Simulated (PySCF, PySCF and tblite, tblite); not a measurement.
# C₅H₇NO₂: conformers and averaged spectra, part 2 of 2

PySCF and tblite. Atoms count from 0.

## Step 10: Shieldings, conformer 3: PBE0/pcSseg-1

Job settings and geometry (Å):

```
{"job": {"xc": "PBE0", "basis": "pcSseg-1", "kind": "nmr", "pop": false}, "charge": 0, "multiplicity": 1}
N      3.224929     0.118500     0.677677
C      2.217513     0.052971     0.110963
C      0.939626    -0.035025    -0.584774
C      0.115311    -1.245271    -0.085030
O     -1.234360    -1.006533    -0.370074
C     -1.762909     0.019006     0.420744
O     -0.812330     0.999674     0.705058
C      0.052239     1.218091    -0.373822
H      1.151064    -0.148110    -1.660629
H      0.282576    -1.389106     0.998108
H      0.407716    -2.167693    -0.603425
H     -2.111708    -0.359920     1.399788
H     -2.618267     0.430518    -0.149069
H      0.655544     2.103925    -0.138934
H     -0.511355     1.416961    -1.304059
```

Log:

```text
coarse grid: 13008 points
cycle   1  E = -399.2152969207  dE =  1.300e+00  |g| = 7.899e-01  |ddm| = 3.518e+00
cycle   2  E = -398.9756870294  dE =  2.396e-01  |g| = 1.350e+00  |ddm| = 1.628e+00
cycle   3  E = -399.3182608937  dE = -3.426e-01  |g| = 2.673e-01  |ddm| = 1.148e+00
cycle   4  E = -399.3318730721  dE = -1.361e-02  |g| = 8.653e-02  |ddm| = 2.080e-01
cycle   5  E = -399.3333152389  dE = -1.442e-03  |g| = 1.211e-02  |ddm| = 6.447e-02
cycle   6  E = -399.3333449659  dE = -2.973e-05  |g| = 4.102e-03  |ddm| = 1.486e-02
cycle   7  E = -399.3333487243  dE = -3.758e-06  |g| = 6.500e-04  |ddm| = 3.735e-03
final grid: 127056 points
cycle   8  E = -399.4024597992  dE = -2.792e-05  |g| = 1.298e-02  |ddm| = 2.648e-02
cycle   9  E = -399.4024326353  dE =  2.716e-05  |g| = 1.814e-02  |ddm| = 1.867e-02
cycle  10  E = -399.4024897460  dE = -5.711e-05  |g| = 9.329e-04  |ddm| = 1.111e-02
cycle  11  E = -399.4024899229  dE = -1.769e-07  |g| = 2.788e-04  |ddm| = 9.989e-04
cycle  12  E = -399.4024899292  dE = -6.269e-09  |g| = 2.142e-04  |ddm| = 2.884e-04
cycle  13  E = -399.4024899388  dE = -9.643e-09  |g| = 4.038e-05  |ddm| = 1.558e-04
cycle  14  E = -399.4024899392  dE = -3.440e-10  |g| = 7.767e-06  |ddm| = 4.146e-05
converged SCF energy = -399.4024899392

GIAO shielding tensors (ppm)
atom      isotropic    diamagn.    paramagn.     s11        s22        s33       span
  0 N      -42.880     339.363    -382.243   -211.783   -207.900    291.043    502.826
  1 C       59.369     260.092    -200.723    -60.656    -55.024    293.787    354.443
  2 C      154.855     251.340     -96.485    140.406    158.464    165.695     25.289
  3 C      122.221     244.349    -122.129     95.815    110.989    159.859     64.044
  4 O      293.967     396.423    -102.456    257.131    283.059    341.710     84.579
  5 C       90.004     240.415    -150.411     72.733     86.740    110.540     37.807
  6 O      295.543     396.679    -101.136    260.869    287.699    338.063     77.194
  7 C      120.557     243.648    -123.091     98.109    111.790    151.771     53.663
  8 H       28.698      29.518      -0.820     24.981     27.512     33.601      8.619
  9 H       27.668      29.831      -2.163     23.611     27.366     32.028      8.418
 10 H       27.374      28.443      -1.069     23.310     26.777     32.036      8.726
 11 H       26.252      27.830      -1.577     21.583     25.366     31.808     10.226
 12 H       26.395      27.575      -1.179     21.595     25.539     32.052     10.457
 13 H       27.394      28.712      -1.318     23.470     26.800     31.913      8.444
 14 H       27.655      29.453      -1.799     23.290     26.837     32.838      9.548
```

Wall time 16 s (1 thread of Arm Neoverse V2, shared host); peak memory 0.98 GiB.

In short: HOMO -7.89 eV, LUMO 0.41 eV; dipole 3.49 D.

## Step 11: Single-point energy, conformer 3: PBE0/def2-TZVP

The job, as its differences from that of step 10:

```diff
@@ -1,2 +1,2 @@
-{"job": {"xc": "PBE0", "basis": "pcSseg-1", "kind": "nmr", "pop": false}, "charge": 0, "multiplicity": 1}
+{"job": {"xc": "PBE0", "basis": "def2-TZVP", "kind": "sp"}, "charge": 0, "multiplicity": 1}
 N      3.224929     0.118500     0.677677
```

Log:

```text
coarse grid: 13008 points
cycle   1  E = -399.4872504848  dE =  1.289e+00  |g| = 8.095e-01  |ddm| = 3.030e+00
cycle   2  E = -399.2278168485  dE =  2.594e-01  |g| = 1.405e+00  |ddm| = 2.241e+00
cycle   3  E = -399.5947153722  dE = -3.669e-01  |g| = 2.647e-01  |ddm| = 1.655e+00
cycle   4  E = -399.6074872964  dE = -1.277e-02  |g| = 9.946e-02  |ddm| = 2.369e-01
cycle   5  E = -399.6093836280  dE = -1.896e-03  |g| = 1.518e-02  |ddm| = 9.912e-02
cycle   6  E = -399.6094309151  dE = -4.729e-05  |g| = 4.340e-03  |ddm| = 2.048e-02
cycle   7  E = -399.6094350811  dE = -4.166e-06  |g| = 7.737e-04  |ddm| = 4.840e-03
final grid: 127056 points
cycle   8  E = -399.5976491984  dE = -7.611e-05  |g| = 1.278e-02  |ddm| = 9.867e-02
cycle   9  E = -399.5976222484  dE =  2.695e-05  |g| = 1.791e-02  |ddm| = 1.907e-02
cycle  10  E = -399.5976773171  dE = -5.507e-05  |g| = 1.120e-03  |ddm| = 1.061e-02
cycle  11  E = -399.5976775356  dE = -2.186e-07  |g| = 4.501e-04  |ddm| = 1.902e-03
cycle  12  E = -399.5976775604  dE = -2.476e-08  |g| = 2.841e-04  |ddm| = 5.350e-04
cycle  13  E = -399.5976775773  dE = -1.688e-08  |g| = 5.673e-05  |ddm| = 2.247e-04
cycle  14  E = -399.5976775780  dE = -6.721e-10  |g| = 9.697e-06  |ddm| = 7.585e-05
converged SCF energy = -399.5976775780
```

It took 19 s on 1 thread of Arm Neoverse V2, shared host; peak memory 1.1 GiB.

This run: HOMO -7.89 eV, LUMO 0.35 eV; dipole 3.59 D.

## Step 12: Couplings, conformer 1: B3LYP/pcSseg-1+pcJ-1

Job settings and geometry (Å):

```
{"job": {"xc": "B3LYP", "basis": {"default": "pcSseg-1", "H": "pcJ-1"}, "nuclei": ["H", "F", "P", "Si", "B"], "kind": "j"}, "charge": 0, "multiplicity": 1}
N     -2.855904    -1.369439     1.132911
C     -2.032203    -0.799560     0.552580
C     -0.975369    -0.093005    -0.154092
C     -0.299409     0.964131     0.736308
O      0.759711     1.554969     0.039490
C      1.692006     0.614120    -0.386706
O      1.143165    -0.317950    -1.262317
C      0.112979    -1.052736    -0.665667
H     -1.415155     0.422163    -1.024386
H      0.059457     0.479248     1.667360
H     -1.004810     1.759044     1.014127
H      2.127342     0.090598     0.495196
H      2.477153     1.153402    -0.931207
H      0.495331    -1.654194     0.184452
H     -0.288707    -1.742802    -1.419964
```

Log:

```text
coarse grid: 13008 points
cycle   1  E = -399.6568485723  dE =  1.262e+00  |g| = 8.704e-01  |ddm| = 3.278e+00
cycle   2  E = -399.3081463860  dE =  3.487e-01  |g| = 1.586e+00  |ddm| = 2.089e+00
cycle   3  E = -399.7761354576  dE = -4.680e-01  |g| = 3.027e-01  |ddm| = 1.512e+00
cycle   4  E = -399.7932762516  dE = -1.714e-02  |g| = 1.119e-01  |ddm| = 2.501e-01
cycle   5  E = -399.7957148124  dE = -2.439e-03  |g| = 1.875e-02  |ddm| = 9.392e-02
cycle   6  E = -399.7957919264  dE = -7.711e-05  |g| = 5.211e-03  |ddm| = 2.216e-02
cycle   7  E = -399.7957978566  dE = -5.930e-06  |g| = 1.033e-03  |ddm| = 4.892e-03
final grid: 127056 points
cycle   8  E = -399.8808632107  dE = -4.465e-05  |g| = 7.152e-03  |ddm| = 2.521e-02
cycle   9  E = -399.8808527900  dE =  1.042e-05  |g| = 1.045e-02  |ddm| = 1.079e-02
cycle  10  E = -399.8808728400  dE = -2.005e-05  |g| = 1.102e-03  |ddm| = 6.961e-03
cycle  11  E = -399.8808730237  dE = -1.837e-07  |g| = 5.742e-04  |ddm| = 1.216e-03
cycle  12  E = -399.8808730827  dE = -5.896e-08  |g| = 2.087e-04  |ddm| = 4.614e-04
cycle  13  E = -399.8808730921  dE = -9.456e-09  |g| = 4.228e-05  |ddm| = 1.895e-04
cycle  14  E = -399.8808730925  dE = -3.741e-10  |g| = 6.728e-06  |ddm| = 4.307e-05
converged SCF energy = -399.8808730925

Indirect spin-spin couplings (Hz)
  i      j    bonds     total        FC       PSO       DSO        SD
  8 H    9 H    3     11.738    12.080     2.164    -2.507         -
  8 H   10 H    3      5.220     5.168    -0.123     0.175         -
  8 H   11 H    5     -0.368    -0.068     1.440    -1.740         -
  8 H   13 H    3     11.740    12.082     2.164    -2.507         -
  8 H   14 H    3      5.217     5.165    -0.122     0.174         -
  9 H   10 H    2    -12.765   -12.707     1.627    -1.684         -
  9 H   11 H    4      0.261    -0.016    -1.650     1.927         -
  9 H   12 H    4     -0.910    -0.587     1.493    -1.817         -
  9 H   14 H    4     -0.699    -0.456     1.332    -1.576         -
 10 H   11 H    4     -0.843    -0.540     1.472    -1.775         -
 10 H   12 H    4      0.323     0.622     1.767    -2.066         -
 10 H   13 H    4     -0.700    -0.457     1.332    -1.576         -
 10 H   14 H    4      2.179     2.425     1.575    -1.821         -
 11 H   12 H    2     -8.163    -8.062     1.748    -1.849         -
 11 H   13 H    4      0.258    -0.019    -1.648     1.926         -
 11 H   14 H    4     -0.844    -0.541     1.472    -1.775         -
 12 H   13 H    4     -0.912    -0.588     1.493    -1.817         -
 12 H   14 H    4      0.326     0.626     1.767    -2.067         -
 13 H   14 H    2    -12.774   -12.716     1.627    -1.685         -
```

It took 23 s on 1 thread of Arm Neoverse V2, shared host; peak memory 0.93 GiB.

This run: HOMO -8.04 eV, LUMO 0.20 eV; dipole 2.50 D.

## Step 13: Couplings, conformer 2: B3LYP/pcSseg-1+pcJ-1

Job settings and geometry (Å):

```
{"job": {"xc": "B3LYP", "basis": {"default": "pcSseg-1", "H": "pcJ-1"}, "nuclei": ["H", "F", "P", "Si", "B"], "kind": "j"}, "charge": 0, "multiplicity": 1}
N      2.751001     0.108771    -1.459702
C      1.945610    -0.047968    -0.644154
C      0.947907    -0.256810     0.402420
C      0.204023     1.046992     0.733749
O     -0.620842     1.420085    -0.331196
C     -1.528821     0.418979    -0.660444
O     -0.909282    -0.764839    -1.047757
C     -0.105540    -1.288900    -0.031220
H      1.472608    -0.620824     1.301746
H      0.901709     1.874203     0.921433
H     -0.392799     0.877479     1.654228
H     -2.116968     0.776858    -1.514630
H     -2.198209     0.221908     0.209702
H      0.361070    -2.206476    -0.414072
H     -0.715881    -1.551468     0.857984
```

Log:

```text
coarse grid: 13008 points
cycle   1  E = -399.6481224031  dE =  1.274e+00  |g| = 8.832e-01  |ddm| = 3.247e+00
cycle   2  E = -399.2841144574  dE =  3.640e-01  |g| = 1.608e+00  |ddm| = 2.116e+00
cycle   3  E = -399.7746233694  dE = -4.905e-01  |g| = 3.020e-01  |ddm| = 1.531e+00
cycle   4  E = -399.7915040125  dE = -1.688e-02  |g| = 1.169e-01  |ddm| = 2.529e-01
cycle   5  E = -399.7941313808  dE = -2.627e-03  |g| = 1.868e-02  |ddm| = 9.257e-02
cycle   6  E = -399.7942023238  dE = -7.094e-05  |g| = 6.350e-03  |ddm| = 2.081e-02
cycle   7  E = -399.7942111573  dE = -8.834e-06  |g| = 8.322e-04  |ddm| = 5.191e-03
final grid: 127056 points
cycle   8  E = -399.8784455532  dE = -4.443e-05  |g| = 7.601e-03  |ddm| = 2.461e-02
cycle   9  E = -399.8784341327  dE =  1.142e-05  |g| = 1.106e-02  |ddm| = 1.120e-02
cycle  10  E = -399.8784565432  dE = -2.241e-05  |g| = 9.266e-04  |ddm| = 6.947e-03
cycle  11  E = -399.8784567016  dE = -1.584e-07  |g| = 3.648e-04  |ddm| = 1.127e-03
cycle  12  E = -399.8784567147  dE = -1.309e-08  |g| = 2.565e-04  |ddm| = 3.567e-04
cycle  13  E = -399.8784567287  dE = -1.398e-08  |g| = 4.220e-05  |ddm| = 1.932e-04
cycle  14  E = -399.8784567290  dE = -3.582e-10  |g| = 7.479e-06  |ddm| = 4.349e-05
converged SCF energy = -399.8784567290

Indirect spin-spin couplings (Hz)
  i      j    bonds     total        FC       PSO       DSO        SD
  8 H    9 H    3      1.567     1.608     0.319    -0.359         -
  8 H   10 H    3      3.130     3.016    -0.277     0.390         -
  8 H   11 H    5      0.608     0.943     1.668    -2.003         -
  8 H   13 H    3      1.573     1.613     0.317    -0.358         -
  8 H   14 H    3      3.119     3.005    -0.275     0.388         -
  9 H   10 H    2    -12.793   -12.713     1.672    -1.752         -
  9 H   11 H    4      0.349     0.646     1.765    -2.062         -
  9 H   12 H    4     -0.847    -0.548     1.463    -1.762         -
  9 H   13 H    4      2.591     2.846     1.608    -1.863         -
  9 H   14 H    4     -0.477    -0.242     1.315    -1.550         -
 10 H   11 H    4     -0.920    -0.590     1.517    -1.847         -
 10 H   12 H    4      0.306     0.037    -1.631     1.899         -
 10 H   13 H    4     -0.478    -0.243     1.314    -1.549         -
 11 H   12 H    2     -8.192    -8.093     1.721    -1.820         -
 11 H   13 H    4      0.357     0.654     1.765    -2.062         -
 11 H   14 H    4     -0.918    -0.588     1.516    -1.846         -
 12 H   13 H    4     -0.845    -0.546     1.461    -1.760         -
 12 H   14 H    4      0.298     0.028    -1.637     1.908         -
 13 H   14 H    2    -12.772   -12.691     1.673    -1.753         -
```

Wall time 23 s (1 thread of Arm Neoverse V2, shared host); peak memory 0.96 GiB.

In short: HOMO -7.99 eV, LUMO 0.20 eV; dipole 5.16 D.

## Step 14: Couplings, conformer 3: B3LYP/pcSseg-1+pcJ-1

Job settings and geometry (Å):

```
{"job": {"xc": "B3LYP", "basis": {"default": "pcSseg-1", "H": "pcJ-1"}, "nuclei": ["H", "F", "P", "Si", "B"], "kind": "j"}, "charge": 0, "multiplicity": 1}
N      3.224929     0.118500     0.677677
C      2.217513     0.052971     0.110963
C      0.939626    -0.035025    -0.584774
C      0.115311    -1.245271    -0.085030
O     -1.234360    -1.006533    -0.370074
C     -1.762909     0.019006     0.420744
O     -0.812330     0.999674     0.705058
C      0.052239     1.218091    -0.373822
H      1.151064    -0.148110    -1.660629
H      0.282576    -1.389106     0.998108
H      0.407716    -2.167693    -0.603425
H     -2.111708    -0.359920     1.399788
H     -2.618267     0.430518    -0.149069
H      0.655544     2.103925    -0.138934
H     -0.511355     1.416961    -1.304059
```

Log:

```text
coarse grid: 13008 points
cycle   1  E = -399.6485315334  dE =  1.242e+00  |g| = 8.694e-01  |ddm| = 3.266e+00
cycle   2  E = -399.3155081601  dE =  3.330e-01  |g| = 1.556e+00  |ddm| = 1.961e+00
cycle   3  E = -399.7660659119  dE = -4.506e-01  |g| = 3.152e-01  |ddm| = 1.421e+00
cycle   4  E = -399.7850963254  dE = -1.903e-02  |g| = 1.060e-01  |ddm| = 2.519e-01
cycle   5  E = -399.7872544003  dE = -2.158e-03  |g| = 1.668e-02  |ddm| = 8.389e-02
cycle   6  E = -399.7873121043  dE = -5.770e-05  |g| = 5.538e-03  |ddm| = 1.994e-02
cycle   7  E = -399.7873188264  dE = -6.722e-06  |g| = 9.654e-04  |ddm| = 4.979e-03
final grid: 127056 points
cycle   8  E = -399.8723740970  dE = -4.487e-05  |g| = 6.803e-03  |ddm| = 2.441e-02
cycle   9  E = -399.8723657432  dE =  8.354e-06  |g| = 9.607e-03  |ddm| = 1.028e-02
cycle  10  E = -399.8723832113  dE = -1.747e-05  |g| = 7.857e-04  |ddm| = 5.977e-03
cycle  11  E = -399.8723833137  dE = -1.023e-07  |g| = 3.381e-04  |ddm| = 9.182e-04
cycle  12  E = -399.8723833255  dE = -1.177e-08  |g| = 2.279e-04  |ddm| = 3.205e-04
cycle  13  E = -399.8723833364  dE = -1.095e-08  |g| = 4.292e-05  |ddm| = 1.697e-04
cycle  14  E = -399.8723833368  dE = -3.699e-10  |g| = 9.424e-06  |ddm| = 4.164e-05
converged SCF energy = -399.8723833368

Indirect spin-spin couplings (Hz)
  i      j    bonds     total        FC       PSO       DSO        SD
  8 H    9 H    3     11.235    11.560     2.014    -2.340         -
  8 H   10 H    3     10.239    10.119    -0.413     0.533         -
  8 H   11 H    5     -0.297     0.009     1.570    -1.876         -
  8 H   13 H    3      1.015     1.160     0.923    -1.067         -
  8 H   14 H    3      8.216     8.009    -0.795     1.003         -
  9 H   10 H    2    -12.711   -12.665     1.629    -1.676         -
  9 H   11 H    4      1.205     1.083    -0.992     1.114         -
  9 H   12 H    4     -0.974    -0.612     1.742    -2.105         -
  9 H   13 H    4     -0.539    -0.318     0.959    -1.180         -
  9 H   14 H    4     -0.438    -0.125     1.572    -1.884         -
 10 H   11 H    4     -0.722    -0.440     1.351    -1.633         -
 10 H   14 H    4     -0.550    -0.329     1.057    -1.278         -
 11 H   12 H    2     -4.073    -3.957     1.787    -1.904         -
 11 H   14 H    4     -1.029    -0.660     1.749    -2.117         -
 12 H   13 H    4     -0.712    -0.433     1.350    -1.630         -
 12 H   14 H    4      1.135     1.003    -1.052     1.184         -
 13 H   14 H    2    -13.109   -13.043     1.674    -1.740         -
```

It took 22 s on 1 thread of Arm Neoverse V2, shared host; peak memory 0.94 GiB.

This run: HOMO -7.63 eV, LUMO 0.13 eV; dipole 3.47 D.

## Step 15: Averages: properties at PBE0/pcSseg-1

Job settings and geometry (Å):

```
{"job": {"study": "conf", "smiles": "N#CC1COCOC1", "search": {"seed": 3353, "n_embed": 90, "ff_keep": 14, "window": 4.0, "nmax": 7, "temps": [180, 230, 298.15, 330, 400], "t_ref": 298.15, "order": 0.0005, "geom": true}, "level": {"nmr": {"xc": "PBE0", "basis": "pcSseg-1"}, "sp": {"xc": "PBE0", "basis": "def2-TZVP"}, "j": {"xc": "B3LYP", "basis": {"default": "pcSseg-1", "H": "pcJ-1"}, "nuclei": ["H", "F", "P", "Si", "B"], "top": 4}}, "kind": "conf"}, "charge": 0, "multiplicity": 1}
N     -2.855904    -1.369439     1.132911
C     -2.032203    -0.799560     0.552580
C     -0.975369    -0.093005    -0.154092
C     -0.299409     0.964131     0.736308
O      0.759711     1.554969     0.039490
C      1.692006     0.614120    -0.386706
O      1.143165    -0.317950    -1.262317
C      0.112979    -1.052736    -0.665667
H     -1.415155     0.422163    -1.024386
H      0.059457     0.479248     1.667360
H     -1.004810     1.759044     1.014127
H      2.127342     0.090598     0.495196
H      2.477153     1.153402    -0.931207
H      0.495331    -1.654194     0.184452
H     -0.288707    -1.742802    -1.419964
```

Log:

```text
conformer  sym    E(xTB)   E(DFT)   G(298.15 K)  weight  dipole/D
    1     Cs      0.000    0.000    0.000   0.9382    2.668
    2     Cs      1.711    1.640    1.614   0.0615    5.166
    3     C1      4.207    5.553    4.759   0.0003    3.593

mean shielding (ppm) by class
class atoms           180 K      230 K   298.15 K      330 K      400 K
  0 N  0            -45.385      -45.3    -45.145    -45.067    -44.897
  1 C  1              62.56     62.498     62.387      62.33     62.206
  2 C  2            157.782    157.745    157.678    157.643    157.566
  3 C  3,7          115.378    115.376    115.373    115.373     115.38
  4 O  4,6          260.709    260.805    260.987    261.087    261.343
  5 C  5             89.749      89.74     89.723     89.715     89.699
  6 H  8             28.678     28.694     28.723     28.737     28.768
  7 H  9,13          27.888     27.874     27.848     27.835     27.808
  8 H  10,14          27.13     27.142     27.164     27.175     27.199
  9 H  11            26.922     26.908     26.884     26.872     26.845
 10 H  12            26.346     26.355     26.372      26.38     26.398
```

The search (ETKDG and KDG, MMFF94s, GFN2-xTB) embedded 90 structures, kept 3 distinct ones after the force field and 3 after xTB; 3 were carried on (window 4.0 kcal/mol at the search's own energies). Energies: PBE0/def2-TZVP with D3(BJ).

The conformers at 298 K:

```csv
no.,group,mirror pair,ΔE xTB,ΔE DFT,ΔG,weight (%),μ (D),"A, B, C (GHz)"
1,Cs,no,0.00,0.00,0.00,93.8,2.67,"4.75, 1.49, 1.21"
2,Cs,no,1.71,1.64,1.61,6.2,5.17,"3.44, 1.84, 1.62"
3,C1,yes,4.21,5.55,4.76,0.0,3.59,"4.45, 1.56, 1.33"
```

Energies in kcal/mol. ΔG holds xTB vibrations and rotation, symmetry numbers and mirror pairs.

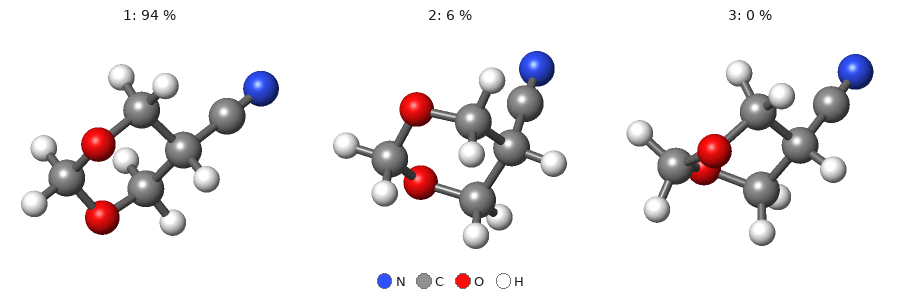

Conformers, most populated first.

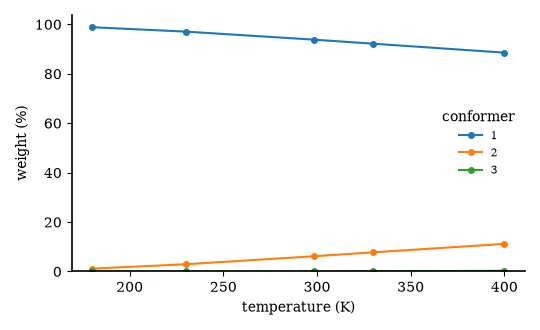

Weights against temperature.

Other ways of weighting, at the same temperature:

```csv
scheme,1,2,3,mean μ (D)
DFT free energy,94,6,0,2.82
"DFT energy, symmetry counted",94,6,0,2.82
DFT energy alone,94,6,0,2.82
"xTB energy, symmetry counted",95,5,0,2.80
xTB free energy,94,5,0,2.81
lowest conformer only,100,0,0,2.67
equal weights,33,33,33,3.81
```

Shifts against references run at the same level (¹⁷O H2O 334.6, ¹³C TMS 184.4, ¹⁵N NH3 265.7, ¹H TMS 31.27 ppm of shielding), by class of atoms, at 298 K:

```csv
atoms,environment,no. 1,no. 2,no. 3,average
C1,nitrile carbon,121.8,125.2,125.0,122.0
C5,sp3 carbon bearing two oxygens,94.7,95.2,94.4,94.7
"C3, C7",sp3 CH2 bonded to O,69.0,69.2,63.0,69.0
C2,sp3 CH α to a nitrile,26.6,28.7,29.6,26.7
H12,hydrogen on an sp3 carbon bearing two oxygens,4.93,4.41,4.87,4.89
H11,hydrogen on an sp3 carbon bearing two oxygens,4.34,5.09,5.02,4.38
"H10, H14",hydrogen on an sp3 CH2 bonded to O,4.14,3.46,3.75,4.10
"H9, H13",hydrogen on an sp3 CH2 bonded to O,3.37,4.16,3.74,3.42
H8,hydrogen on an sp3 CH α to a nitrile,2.60,1.70,2.57,2.54
N0,nitrile nitrogen,311.1,306.3,308.6,310.8
"O4, O6",ether oxygen,73.9,68.5,39.8,73.6
```

Couplings (Hz, B3LYP/pcSseg-1+pcJ-1; one pair named for each class), from conformers that hold 100 % of the weight:

```csv
pair,bonds,no. 1,no. 2,no. 3,average
H9–H10,2,-12.8,-12.8,-12.9,-12.8
H11–H12,2,-8.2,-8.2,-4.1,-8.2
H8–H9,3,11.7,1.6,6.1,11.1
H8–H10,3,5.2,3.1,9.2,5.1
H10–H14,4,2.2,0.0,-0.6,2.0
H9–H12,4,-0.9,-0.8,-0.8,-0.9
H10–H11,4,-0.8,-0.9,-0.9,-0.8
H9–H14,4,-0.7,-0.5,-0.2,-0.7
```

Effective distances for nuclear Overhauser effects, ⟨r⁻⁶⟩^(−1/6) over all pairs of two classes (Å): H11···H12 1.81; H9···H10 2.00; H9···H11 2.43; H8···H10 2.47; H8···H9 3.02; H10···H12 3.51; H10···H11 3.59; H9···H12 3.61.

## Step 16: Results

The summary covers parts 1 to 2.

```
                           quantity                                                value
                         conformers  3; the first in weight is no. 1 (Cs), 94 % at 298 K
            root-mean-square dipole                                               2.88 D
averaged ¹³C shifts (PBE0/pcSseg-1)                          122.0, 94.7, 69.0, 26.7 ppm
 averaged ¹H shifts (PBE0/pcSseg-1)                     4.89, 4.38, 4.10, 3.42, 2.54 ppm
```

Conformer 1 leads with 94 % at 298 K, and its share goes from 99 % at 180 K to 89 % at 400 K. Among conformers over 5 %, H8 differs by 0.90 ppm, while the average moves by 0.09 ppm from 180 to 400 K. Among vicinal couplings, H8–H9 differs most between the conformers listed (11.7 for no. 1, 1.6 for no. 2, 6.1 for no. 3; average 11.1 Hz).
